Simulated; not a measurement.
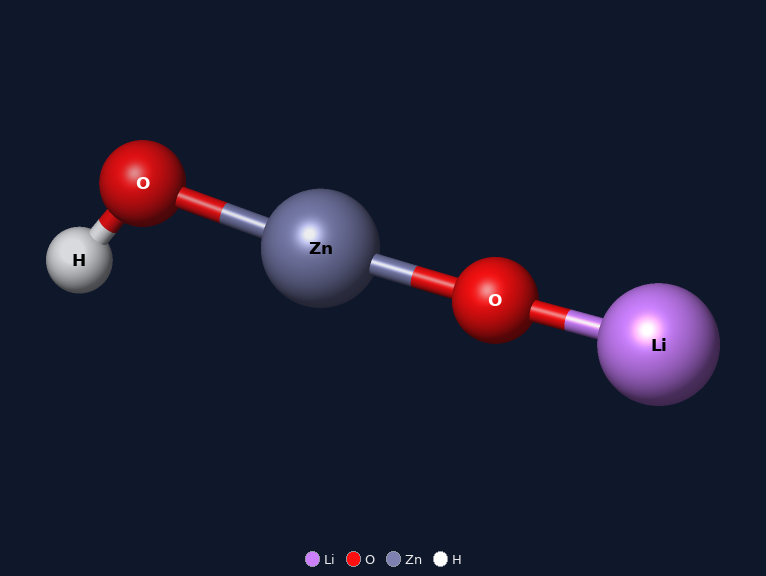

A ball-and-stick model of a molecule.

What does the picture show?

The molecule is HLiO₂Zn. All atoms lie on one plane. Coordination: 1 O linear; 1 Zn linear; 1 O bent.

The parts below concern this one geometry. Atoms keep their numbers from picture to picture. The geometry was computed by an optimisation with PBE0-D4/def2-TZVP. No frequency run is at hand to confirm it as a minimum.

### Charges

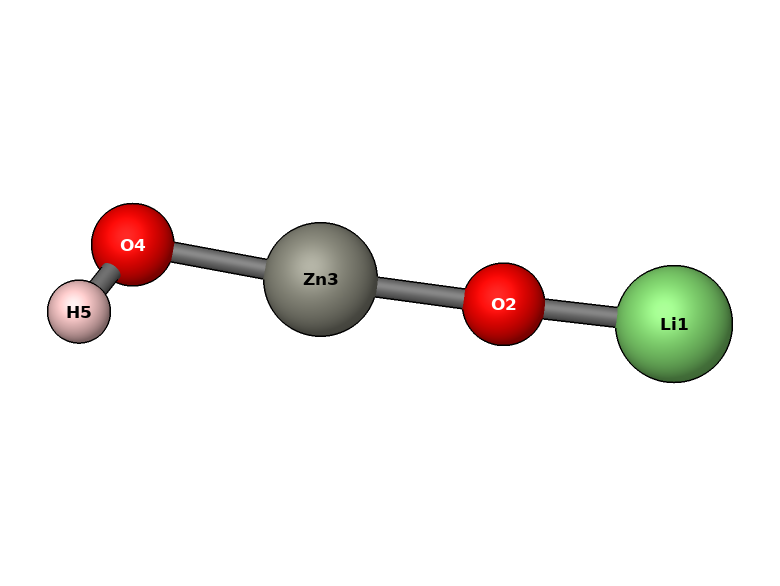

The questions are on Mulliken charges. No frequency run is at hand to confirm it as a minimum. Method: RKS PBE0-D4/def2-TZVP.

Give the Mulliken charges atom by atom.

| atom | value (e) |
| --- | --- |
| Li1 | 0.74 |
| O2 | −0.94 |
| Zn3 | 0.55 |
| O4 | −0.66 |
| H5 | 0.31 |

### Dipole moment

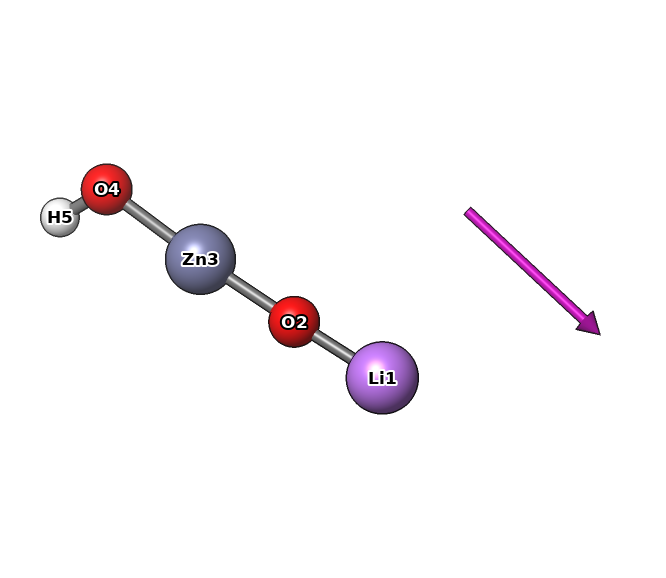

The arrow beside the molecule shows the direction of the dipole moment, from the negative to the positive end (its length means nothing). No frequency run is at hand to confirm it as a minimum. Level of theory: RKS PBE0-D4/def2-TZVP.

How large is the dipole moment?

Answer. 6.59 D; it points from the side of H5 to the side of Li1 (the outermost atoms at the two ends).

### Electronic properties

No frequency run is at hand to confirm it as a minimum. Level of theory: RKS PBE0-D4/def2-TZVPP.

Computed properties:

- HOMO energy (Kohn–Sham orbital): −6.29 eV
- LUMO energy (Kohn–Sham orbital): −1.05 eV
- HOMO–LUMO gap: 5.24 eV

Mulliken values depend strongly on the basis set and can even reverse the polarity of a bond.

Wall-clock times with 5 atoms in the input: PBE0-D4/def2-TZVPP, 2.2 s; PBE0-D4/def2-TZVP, 13 s. They ran on 2 threads of Arm Neoverse V2. Launch command: `dft run in.yaml --threads 2 --pin off --events-out ev --progress --plain --max-ram 4352MiB`. Each time covers all that its run computed. The hosts were shared, so the times are rough. The program was a development build.
